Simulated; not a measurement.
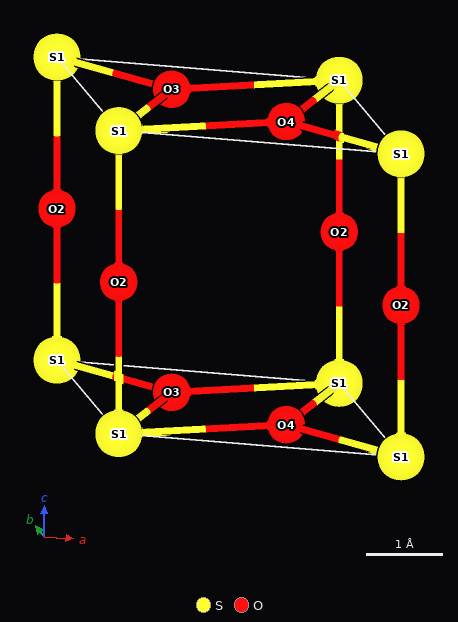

**Figure 1.** The structure (ball-and-stick view of the cell of the calculation, seen slightly off an axis; atoms are numbered from 1 in the order of the input).

## Run report: SO3, single-point calculation

- system: SO3 (P6/mmm, 4 atoms in the cell)
- method: DFT PBE, scalar-relativistic, plane waves, PAW, spin-polarised

The structure was made by swapping elements on the sites of another compound; it need not be a known phase. It belongs to a series of runs on one base structure; here: anti-Li3N type (P6/mmm, No. 191). Figures and captions count atoms from 1; the log counts them from 0 in places.

## What the program printed
```
Engine: dft, x86_64-unknown-linux-gnu
Pseudopotentials: kind: paw
Pseudopotential: S, paw, valence charge 6, recommended cutoff 420 eV (normal), S.paw
Pseudopotential: O, paw, valence charge 6, recommended cutoff 420 eV (normal), O.paw
Functional definition: PBE
  parameter kappa = 0.804
  parameter beta = 0.06672455060314922
  exchange = pbe_x(kappa = kappa, mu = beta*pi^2/3)
  correlation = pbe_c(beta = beta)
Crystal: 4 atoms, lattice volume = 54.610 Å³
Basis set: ecut = 420 eV, 1105 PW (Γ), exchange–correlation on 54×54×60 points (8 copies of the dense FFT grid, shifted against one another)
Bands: 18, of which v1, the nominal top of the filled ones, is band 12 counted from 1 (11 counted from 0)
Symmetry: 24 space group operations
Space group: P6/mmm (ITA 191), of the structure as read, at distance tolerance 3.8e-5 Å
Magnetic group: BNS 191.233 (UNI 1463), of the structure as read, at distance tolerance 3.8e-5 Å
k-points: 21 of 144
Non-local potential: S, projectors of the file, l = 0: 2, l = 1: 2, l = 2: 2
Non-local potential: O, projectors of the file, l = 0: 2, l = 1: 2, l = 2: 1
PAW form: soft (Blöchl's): semilocal exchange-correlation on the pseudo side does not see the compensation charge
PAW one-centre angular grid: S, 110 points (default); XC on 64 Gauss nodes
PAW one-centre angular grid: O, 110 points (default); XC on 64 Gauss nodes
Initial density: superposition of atomic densities (chi_scale 0.1, normalization cell, long waves kept (reshape's long-wave potential 0.02 eV rms))
Starting moments: Σ|m| = 3 μB on 3 of 4 sites
Initial wavefunctions: pseudopotential atomic-orbital guess
Functional: x = pbe(κ = 0.804, μ = 0.2195149727645171), c = pbe(β = 0.06672455060314922)
SCF iter   1: F=—  HF=-2593.529535 eV  |F-HF|=—  |Δ(HF+E_count)|=         —  Δρ=7.20e-2 (↑3.92e-2 ↓7.20e-2)  dr2=7.41e0  dr2_m=3.77e-1  M=1.949 μB ∫|m|=2.132 μB  β_m=0.30  ethr=3.10e-3  ⟨swp⟩=5.1  Hψ=3784  notcnv=0
preconditioner: auto → none  [metal: Δε(μ)=0.011 eV  Ē_g=12.774 eV  σ=0.100 eV  W_gap=0.06  n_scr=8 (ndim 8)  ℏωp=24.6 eV  f_vac=0.112  D(μ)=3.99/eV (n_scr^D=52)  sad-step TF]
SCF iter   2: F=—  HF=-2592.503862 eV  |F-HF|=—  |Δ(HF+E_count)|=    1.03e0  Δρ=3.24e-2 (↑2.71e-2 ↓3.24e-2)  dr2=1.73e0  dr2_m=7.63e-2  M=1.989 μB ∫|m|=2.272 μB  β_m=0.30  ethr=3.10e-3  ⟨swp⟩=2.3  Hψ=1629  notcnv=0  defer=57
SCF iter   3: F=—  HF=-2592.649838 eV  |F-HF|=—  |Δ(HF+E_count)|=   1.46e-1  Δρ=5.96e-2 (↑2.88e-2 ↓5.96e-2)  dr2=4.94e0  dr2_m=2.68e-1  M=2.040 μB ∫|m|=2.311 μB  β_m=0.30  ethr=3.10e-3  ⟨swp⟩=2.5  Hψ=1471  notcnv=0  defer=57
SCF iter   4: F=—  HF=-2592.224997 eV  |F-HF|=—  |Δ(HF+E_count)|=   4.25e-1  Δρ=1.23e-2 (↑1.23e-2 ↓6.31e-3)  dr2=7.83e-2  dr2_m=1.77e-2  M=2.001 μB ∫|m|=2.375 μB  β_m=0.30  ethr=3.10e-3  ⟨swp⟩=2.1  Hψ=1264  notcnv=0  defer=56
SCF iter   5: F=—  HF=-2592.225698 eV  |F-HF|=—  |Δ(HF+E_count)|=   7.01e-4  Δρ=1.27e-2 (↑5.51e-3 ↓1.27e-2)  dr2=1.23e-1  dr2_m=2.50e-2  M=2.010 μB ∫|m|=2.430 μB  β_m=0.30  ethr=3.26e-4  ⟨swp⟩=2.4  Hψ=1422  notcnv=0  defer=53
SCF iter   6: F=—  HF=-2592.225318 eV  |F-HF|=—  |Δ(HF+E_count)|=   3.80e-4  Δρ=4.32e-3 (↑4.32e-3 ↓3.46e-3)  dr2=4.15e-3  dr2_m=6.45e-3  M=2.002 μB ∫|m|=2.431 μB  β_m=1.00  ethr=3.26e-4  ⟨swp⟩=1.9  Hψ=833  notcnv=0  defer=51
SCF iter   7: F=—  HF=-2592.234828 eV  |F-HF|=—  |Δ(HF+E_count)|=   9.51e-3  Δρ=5.47e-3 (↑1.97e-3 ↓5.47e-3)  dr2=3.24e-2  dr2_m=2.47e-3  M=2.001 μB ∫|m|=2.487 μB  β_m=0.30  ethr=1.73e-5  ⟨swp⟩=2.3  Hψ=1411  notcnv=0  defer=50
SCF iter   8: F=—  HF=-2592.233424 eV  |F-HF|=—  |Δ(HF+E_count)|=   1.40e-3  Δρ=1.58e-3 (↑1.58e-3 ↓1.19e-3)  dr2=2.05e-3  dr2_m=5.84e-4  M=2.000 μB ∫|m|=2.486 μB  β_m=1.00  ethr=1.73e-5  ⟨swp⟩=2.2  Hψ=1072  notcnv=0  defer=48
SCF iter   9: F=—  HF=-2592.233702 eV  |F-HF|=—  |Δ(HF+E_count)|=   2.78e-4  Δρ=1.08e-3 (↑6.84e-4 ↓1.08e-3)  dr2=1.48e-4  dr2_m=3.62e-4  M=2.000 μB ∫|m|=2.507 μB  β_m=0.30  ethr=8.53e-6  ⟨swp⟩=1.2  Hψ=748  notcnv=0  defer=48
SCF iter  10: F=—  HF=-2592.234074 eV  |F-HF|=—  |Δ(HF+E_count)|=   3.73e-4  Δρ=7.55e-4 (↑7.55e-4 ↓4.14e-4)  dr2=1.08e-4  dr2_m=1.58e-4  M=2.000 μB ∫|m|=2.506 μB  β_m=0.30  ethr=6.17e-7  ⟨swp⟩=2.5  Hψ=1222  notcnv=0  defer=48
SCF iter  11: F=—  HF=-2592.234241 eV  |F-HF|=—  |Δ(HF+E_count)|=   1.67e-4  Δρ=7.88e-4 (↑5.04e-4 ↓7.88e-4)  dr2=8.05e-5  dr2_m=2.06e-4  M=2.000 μB ∫|m|=2.510 μB  β_m=0.30  ethr=4.49e-7  ⟨swp⟩=1.5  Hψ=769  notcnv=0  defer=48
SCF iter  12: F=—  HF=-2592.234354 eV  |F-HF|=—  |Δ(HF+E_count)|=   1.13e-4  Δρ=6.80e-4 (↑4.01e-4 ↓6.80e-4)  dr2=7.58e-5  dr2_m=1.44e-4  M=2.000 μB ∫|m|=2.512 μB  β_m=0.30  ethr=3.36e-7  ⟨swp⟩=1.1  Hψ=716  notcnv=0  defer=48
SCF iter  13: F=—  HF=-2592.234423 eV  |F-HF|=—  |Δ(HF+E_count)|=   6.91e-5  Δρ=6.62e-4 (↑3.02e-4 ↓6.62e-4)  dr2=1.25e-4  dr2_m=1.13e-4  M=2.000 μB ∫|m|=2.513 μB  β_m=0.30  ethr=3.16e-7  ⟨swp⟩=1.0  Hψ=708  notcnv=0  defer=48
SCF iter  14: F=—  HF=-2592.234542 eV  |F-HF|=—  |Δ(HF+E_count)|=   1.18e-4  Δρ=1.28e-3 (↑1.42e-4 ↓1.28e-3)  dr2=1.26e-3  dr2_m=2.20e-4  M=2.000 μB ∫|m|=2.515 μB  β_m=0.30  ethr=3.16e-7  ⟨swp⟩=1.4  Hψ=756  notcnv=0  defer=48
SCF iter  15: F=—  HF=-2592.234528 eV  |F-HF|=—  |Δ(HF+E_count)|=   1.37e-5  Δρ=9.18e-4 (↑1.65e-4 ↓9.18e-4)  dr2=6.96e-4  dr2_m=1.05e-4  M=2.000 μB ∫|m|=2.515 μB  β_m=0.30  ethr=3.16e-7  ⟨swp⟩=1.5  Hψ=755  notcnv=0  defer=48
Mixer restart at iter 15: flushing history
spin-set hold released at iteration 15 (site moments' squared step at or under half its running peak, from the soft ceiling on): the magnetisation degrees of freedom join the quasi-Newton model from the next iteration; the mixer history was flushed
SCF iter  16: F=—  HF=-2592.234919 eV  |F-HF|=—  |Δ(HF+E_count)|=   3.91e-4  Δρ=2.36e-3 (↑6.67e-4 ↓2.36e-3)  dr2=6.39e-3  dr2_m=4.19e-4  M=2.000 μB ∫|m|=2.515 μB  β_m=0.16  ethr=3.16e-7  ⟨swp⟩=2.1  Hψ=1237  notcnv=0  defer=48  recentre
SCF iter  17: F=—  HF=-2592.234492 eV  |F-HF|=—  |Δ(HF+E_count)|=   4.27e-4  Δρ=3.20e-4 (↑1.76e-4 ↓3.20e-4)  dr2=4.40e-5  dr2_m=2.56e-5  M=2.000 μB ∫|m|=2.516 μB  β_m=0.21  ethr=3.16e-7  ⟨swp⟩=2.0  Hψ=1245  notcnv=0  defer=48
SCF iter  18: F=—  HF=-2592.234454 eV  |F-HF|=—  |Δ(HF+E_count)|=   3.76e-5  Δρ=1.86e-4 (↑1.05e-4 ↓1.86e-4)  dr2=1.11e-5  dr2_m=9.30e-6  M=2.000 μB ∫|m|=2.517 μB  β_m=0.24  ethr=1.83e-7  ⟨swp⟩=1.0  Hψ=754  notcnv=0  defer=48
SCF iter  19: F=—  HF=-2592.234460 eV  |F-HF|=—  |Δ(HF+E_count)|=   5.86e-6  Δρ=6.77e-5 (↑3.66e-5 ↓6.77e-5)  dr2=5.23e-7  dr2_m=1.03e-6  M=2.000 μB ∫|m|=2.519 μB  β_m=0.51  ethr=4.62e-8  ⟨swp⟩=2.6  Hψ=1176  notcnv=0  defer=48
SCF iter  20: F=—  HF=-2592.234461 eV  |F-HF|=—  |Δ(HF+E_count)|=   6.29e-7  Δρ=3.46e-5 (↑1.60e-5 ↓3.46e-5)  dr2=2.74e-7  dr2_m=2.22e-7  M=2.000 μB ∫|m|=2.520 μB  β_m=0.73  ethr=2.18e-9  ⟨swp⟩=2.2  Hψ=1131  notcnv=0  defer=48
iter 21 did not close the SCF: its close was put off for a magnetic moment that had not settled (scf_convergence_deferred on its scf_iter line)
SCF iter  21: F=-2592.234461 eV  HF=-2592.234461 eV  |F-HF|=7.39e-8  |Δ(HF+E_count)|=   2.37e-7  Δρ=1.17e-5 (↑3.36e-6 ↓1.17e-5)  dr2=9.47e-8  dr2_m=2.06e-8  M=2.000 μB ∫|m|=2.520 μB  β_m=0.87  ethr=4.17e-10  ⟨swp⟩=7.7  Hψ=3755  notcnv=0
SCF iter  22: F=-2592.234461 eV  HF=-2592.234461 eV  |F-HF|=1.28e-8  |Δ(HF+E_count)|=   7.17e-9  Δρ=4.27e-6 (↑1.64e-6 ↓4.27e-6)  dr2=1.53e-8  dr2_m=2.76e-9  M=2.000 μB ∫|m|=2.520 μB  ethr=3.95e-10  ⟨swp⟩=2.1  Hψ=2142  notcnv=0
SCF 1 converged in 22 iterations: F = -2592.234461 eV  dr2 = 1.53e-8
  greatest PAW one-centre occupation: 0.909 electrons in one spin orbital (limit 2), on the S atom at site 0 (counted from 0), in its partial waves of l = 0
```

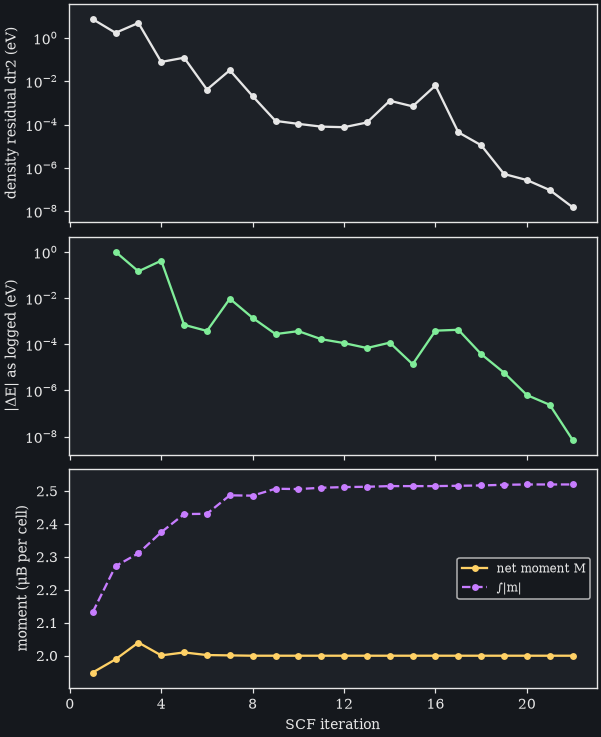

**Figure 2.** Convergence of the self-consistent field: density residual dr2, size of the energy change and magnetic moment against the SCF iteration. The residual falls unevenly and jumps up by a factor of two or more 4 times on the way down. The net moment stays at 2.0 μB per cell.

```
SCF converged after 22 iterations
Magnetization: 2.0003 μB (13.0002 up, 10.9998 down)
Absolute magnetization: 2.5193 μB (∫|ρ↑−ρ↓|, with the PAW one-centre terms)
Spin contamination: 0.0854 ħ² per cell (⟨S²⟩ above its minimum at these occupations)
Per-site moments (μB) at R_I (Å): [(-0.14963080454415323, 0.8509767113306251), (0.5615416986165391, 0.8509767113306251), (0.7864574437773874, 0.9310467858454358), (0.786457443777387, 0.9310467858454358)]
Free energy (F): -2592.234461 eV
Harris-Foulkes:  -2592.234461 eV  (|F-HF|=1.28e-8)
Internal energy: -2592.216684 eV  (E = F + TS)
E sigma→0 (E₀):  -2592.225572 eV
Entropy (-TS):   -0.017778 eV (-4.444 meV/atom)
Fermi energy:    2.359166 eV
--- Per-component energies (eV) ---
  E_band       = -111.899845
  E_kinetic    = 600.966288
  E_local      = -1288.285255  (includes V_loc(G=0)·N_el)
  E_nonlocal   = 175.940750
  E_hartree    = 430.878301
  E_xc         = -308.014953
  E_vxc        = -356.013896  (∫ρ·V_xc dr)
  E_paw        = -1069.121269  (= ΣΔE_a)
  E_vpaw       = -106.269312  (= ΣTr[D̂ρ^β])
  E_aug_tail   = 0.006625  (compensation charges beyond the density's cutoff)
  E_ewald      = -1134.587173
  E_smearing   = -0.017778  (= −TS)
  E_closure    = -0.000000  (closes the sum)
  Σ components = -2592.234461   (vs F -2592.234461, Δ=0.00e0)
--- Forces (eV/Å), atoms counted from 1 ---
  atom   1  S      0.00000000     0.00000000     0.00000000
  atom   2  O      0.00000000     0.00000000     0.00000000
  atom   3  O     -0.00000000     0.00000000     0.00000000
  atom   4  O      0.00000000    -0.00000000     0.00000000
  max |Σ_I F_I| component: 1.33e-31 eV/Å
--- Stress (GPa, compression-positive) ---
      -12.714879       0.000000       0.000000
        0.000000     -12.714879       0.000000
        0.000000       0.000000     -24.977533
  P = ⅓ Tr σ = -16.8024 GPa (-168.024 kbar)
--- Band table (eV; the first three rows and the last of 42) ---
  k-point 0 ↑: bands = ["-17.3492", "-14.6301", "-13.7317", "-7.6723", "-4.3540", "-2.3716", "-2.3716", "-2.1180", "-2.1180", "0.1373", "1.3425", "1.3788", "1.3788", "5.6989", "5.6989", "8.0310", "10.8764", "14.4958"]
  k-point 1 ↑: bands = ["-17.2334", "-14.6989", "-13.7289", "-8.6637", "-2.6008", "-2.2322", "-2.2322", "-2.1079", "-2.1079", "0.1874", "1.1412", "1.1412", "1.3058", "5.5565", "5.5565", "6.1465", "11.6692", "15.2293"]
  k-point 2 ↑: bands = ["-17.1044", "-14.7828", "-13.7261", "-9.3009", "-2.0976", "-2.0976", "-2.0719", "-2.0719", "-1.2365", "0.8804", "0.8804", "1.1817", "1.2710", "3.5565", "5.4366", "5.4366", "12.6452", "16.0087"]
  k-point 20 ↓: bands = ["-14.0152", "-14.0152", "-13.8036", "-11.6488", "-1.4868", "-1.4868", "-0.4203", "0.5241", "0.5241", "2.2913", "2.5104", "2.6168", "2.6168", "3.5909", "5.2662", "5.2662", "14.5634", "14.5634"]
--- Löwdin populations: 4 sites ---
  site symbol       q [e]    m [muB]
     0      S      4.7558    -0.2796
     1      O      6.4276     0.6393
     2      O      6.3192     0.8309
     3      O      6.3192     0.8309
  spilling = 0.007423 (of n_electrons = 24.000000)
```

## File populations.tsv
```
# site	symbol	l	j	q_up	q_dn
# orbitals = lowdin
# n_electrons = 24.000000
# spilling = 0.007423
0	S	0_3S	-	0.975197	0.933783
0	S	1_3P	-	1.262922	1.583948
1	O	0_2S	-	0.955843	0.963882
1	O	1_2P	-	2.577606	1.930286
2	O	0_2S	-	0.978899	0.980339
2	O	1_2P	-	2.596167	1.763788
3	O	0_2S	-	0.978899	0.980339
3	O	1_2P	-	2.596167	1.763788
```

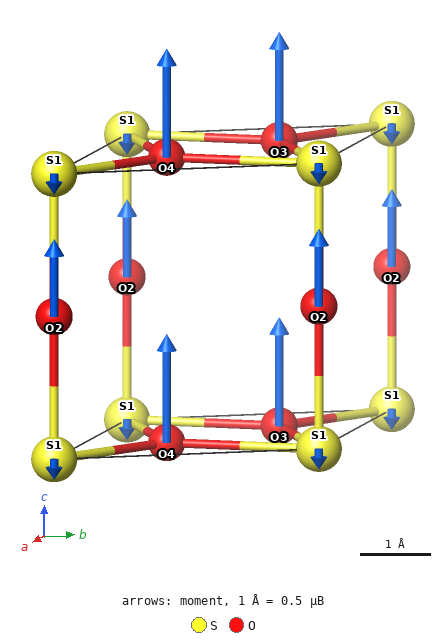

**Figure 3.** Magnetic moments of the sites as blue arrows (ball-and-stick view of the cell of the calculation, seen slightly off an axis; atoms are numbered from 1 in the order of the input); small moments hardly show. The run is collinear, so the axis drawn is arbitrary. Site moments: O3, O4 (0.79 μB); O2 (0.56 μB); S1 (−0.15 μB). They are counted near the atoms and needn't add up to the moment of the cell.

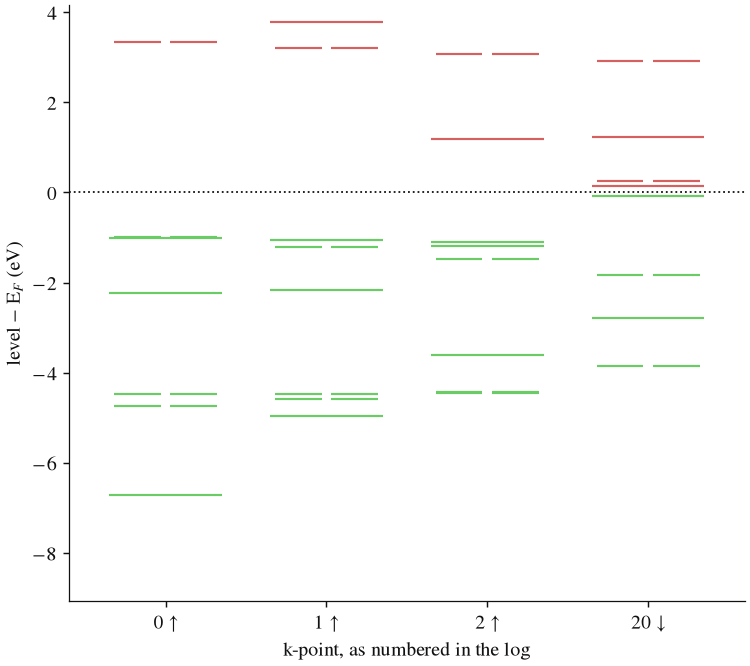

**Figure 4.** Kohn–Sham levels near the Fermi level (dotted) at the few k-points that the log prints; levels within 0.02 eV of each other stand side by side. The system is metallic on the full mesh.

This output came from the following input.

## The input
```yaml
crystal:
  lattice:
    - [3.9093826359, 0.0, 0.0]
    - [-1.9546913179, 3.3856246758, 0.0]
    - [0.0, 0.0, 4.1259476913]
  atoms:
    - { symbol: S, position: [0.0, 0.0, 0.0] }
    - { symbol: O, position: [0.0, 0.0, 0.5], spin: 1.0 }
    - { symbol: O, position: [0.3333333333, 0.6666666667, 0.0], spin: 1.0 }
    - { symbol: O, position: [0.6666666667, 0.3333333333, 0.0], spin: 1.0 }
basis:
  ecutwfc: 420
kpoints:
  mp_grid: { grid: [6, 6, 4] }
hamiltonian:
  xc: pbe
scf:
  occupations: { method: gaussian, width: 0.1 }
  lower_state_search: "off"
output:
  forces: true
  stress: true
  eigenvalues: true
  populations: true
magnetization:
  spin_polarized: true
```

Command:
```bash
dft run input.yaml --threads 1 --pin off --max-ram 2560MiB --backend cpu --events-out ev --progress --plain --runs-dir out
```

## Results in brief

- outcome: converged
- space group (tolerance 0.01 Å): P6/mmm (191)
- electrons treated: 24
- free energy: −2592.2345 eV
- Fermi energy: 2.359 eV
- gap on the k-point mesh: none (metallic)
- net moment of the cell: 2.00 μB
- integrated absolute moment: 2.52 μB
- pressure: −16.80 GPa
- largest force (length of the vector): under 0.001 eV/Å
- hardware: 1 thread of Intel Xeon (Sapphire Rapids), 176 GiB of memory available, shared host
- wall time: 4.9 s
- peak memory: 0.34 GiB
